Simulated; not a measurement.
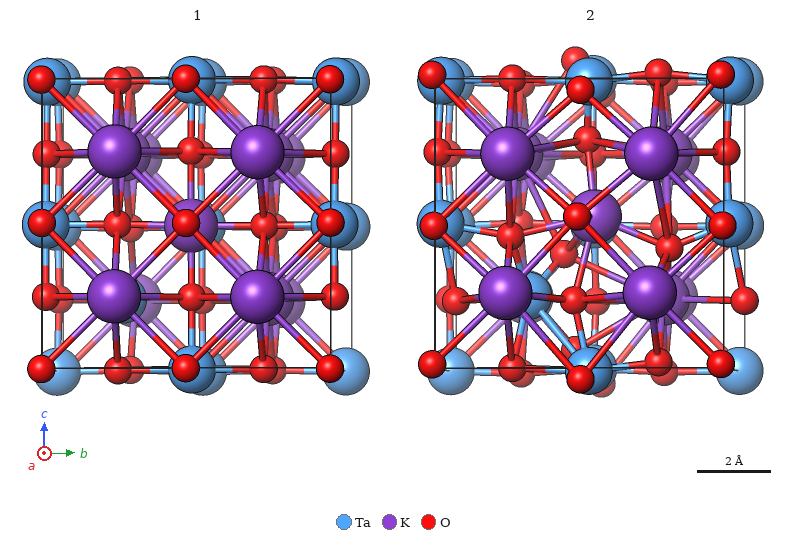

Two geometries of a defect cell of composition Ta₈K₈O₂₄, drawn at one scale. One is the start of a relaxation, the other its converged end. A ball-and-stick model of the cell of the calculation (origin shifted), seen from a free direction.

The calculation used an electronic-structure code, DFT, PBEsol, PAW, plane waves. (plane-wave cutoff 420 eV; k-point mesh 1 × 1 × 1; mesh shifted by (0.25, 0.25, 0.25); no spin polarisation; atoms relaxed in a fixed cell; force threshold 0.03 eV/Å; at most 80 steps)

**Which of the two is the end point?**

Structure 2 is the relaxed one. The atom that moves furthest is an O atom (1.09 Å along [−1 −3 −3]). Largest moves by element: O 1.09 Å, Ta 0.96 Å, K 0.40 Å. The lattice vectors keep their values. Near-neighbour distances that change, for instance: K–O 2.740 → 3.965 Å, O–Ta 2.884 → 1.862 Å, O–Ta 2.813 → 1.869 Å, O–Ta 2.835 → 1.971 Å. New bonds form: O–Ta (2.77 → 2.29 Å), O–Ta (2.79 → 2.04 Å), O–Ta (2.81 → 1.87 Å), O–Ta (2.81 → 2.14 Å). Bonds break: K–O (2.74 → 3.97 Å). Among the angles between lasting bonds that change: Ta–O–K 179.1° → 114.5°, Ta–O–K 178.0° → 135.4°, Ta–O–K 178.8° → 138.0°. The energy falls by 16.447 eV per cell of the calculation in 20 geometry steps. Largest force component: 7.3 eV/Å at the start, 0.021 eV/Å at the end.

Limits of the set-up: the periodic images lie only 8.0 Å apart, so the values are limited by the cell's size.

Time and hardware: the PBEsol relaxation behind this (40 atoms in its input) took 80 s (wall time) on 8 threads of Intel Xeon 6975P-C. Launch command: `dft run in.yaml --threads 8 --pin off --max-ram 13300MiB --runs-dir r --events-out ev --progress --plain`. The host was shared with other jobs. The program was a development build.
